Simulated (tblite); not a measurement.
## Frequency calculation, with input and output: C2H11NSi3

The run: frequency calculation of C2H11NSi3. Method and program: GFN2-xTB harmonic vibrations, gas phase (tblite 0.8.0).

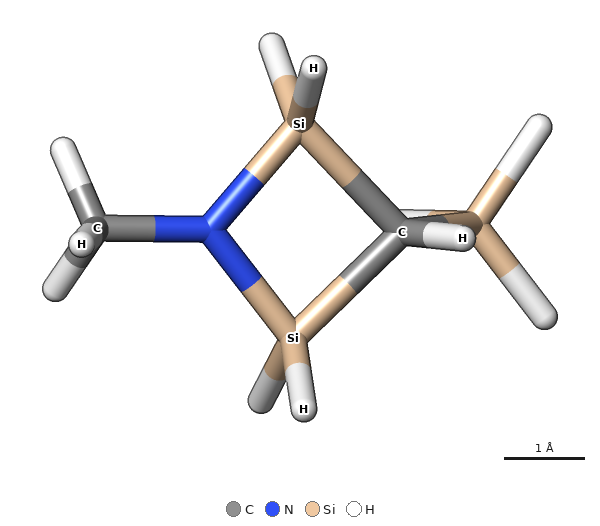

Fig. 1: The structure (stick view, seen at a tilt).

**Input**
```
{"job": {"kind": "ir", "xc": "GFN2-xTB", "basis": "xTB"}, "charge": 0, "multiplicity": 1}
C      2.533647    -0.407018    -0.705397
N      1.224603    -0.070767    -0.218397
Si     0.123606     1.158921    -0.779942
C     -1.011587     0.534159     0.632533
Si    -2.695838    -0.173463     0.168464
Si     0.363839    -0.690018     1.164461
H      3.294648     0.282959    -0.323252
H      2.555528    -0.361630    -1.795848
H      2.801049    -1.416057    -0.391228
H     -0.290230     0.929936    -2.166478
H      0.631820     2.529276    -0.642611
H     -1.174073     1.303937     1.387114
H     -3.307140    -0.819138     1.337634
H     -3.585526     0.908994    -0.273346
H     -2.590819    -1.160832    -0.908438
H      1.015495    -0.409191     2.449949
H      0.103980    -2.128037     1.054873
```

The first line tells a small driver script what to run in tblite; the rest is the geometry in Å.

Hardware: 1 CPU thread, shared host.

Command:
```bash
OMP_NUM_THREADS=1 python <driver script> task.json out
```

**What the program printed**
```
mode    cm-1     km/mol
  1      53.9      0.23
  2      67.8      0.01
  3      98.2      0.02
  4     142.1      0.25
  5     186.8      6.05
  6     202.9      0.20
  7     256.8      0.01
  8     365.3      1.00
  9     427.4      8.10
 10     430.0      1.93
 11     492.7     36.38
 12     499.4      0.88
 13     516.3     24.33
 14     520.1     93.94
 15     572.5     52.30
 16     575.7      5.06
 17     654.6    101.61
 18     713.9     44.46
 19     736.1    561.52
 20     792.1    290.45
 21     794.5     75.92
 22     795.5    195.60
 23     811.3    633.88
 24     820.7    115.12
 25     852.3    208.04
 26     910.0    205.53
 27    1003.9     73.92
 28    1087.9    101.67
 29    1103.9     29.48
 30    1160.7     38.13
 31    1239.8    119.58
 32    1418.3      0.65
 33    1493.2      1.70
 34    1507.0      1.78
 35    2187.7    111.38
 36    2195.0    733.60
 37    2204.2    295.14
 38    2212.7    349.17
 39    2237.1    132.11
 40    2240.2    454.58
 41    2247.5    452.73
 42    2899.4     75.00
 43    2953.3     47.33
 44    2966.5     48.81
 45    2987.2     44.92
```

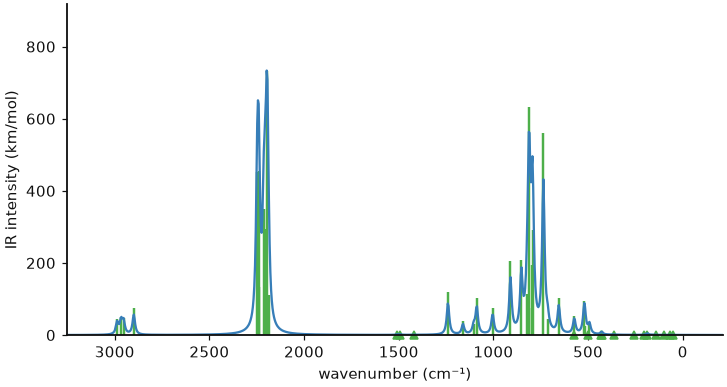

Fig. 2: Harmonic infrared spectrum, unscaled: sticks (degenerate modes added up, dark ones marked on the axis) with a Lorentzian envelope of 16 cm⁻¹ full width, scaled to the tallest stick. 45 modes from 54 to 2987 cm⁻¹, none imaginary. The strongest line is at 2195 cm⁻¹ (734 km/mol).

**Results in brief**

| quantity | value |
| --- | --- |
| outcome | converged |
| total energy | −490.1909 eV |
| zero-point energy | 72.3850 kcal/mol |
| wall time | 1.2 s |
| peak memory | 0.18 GiB |

Hardware used: one thread of Arm Neoverse N1. The machine was shared with other jobs.
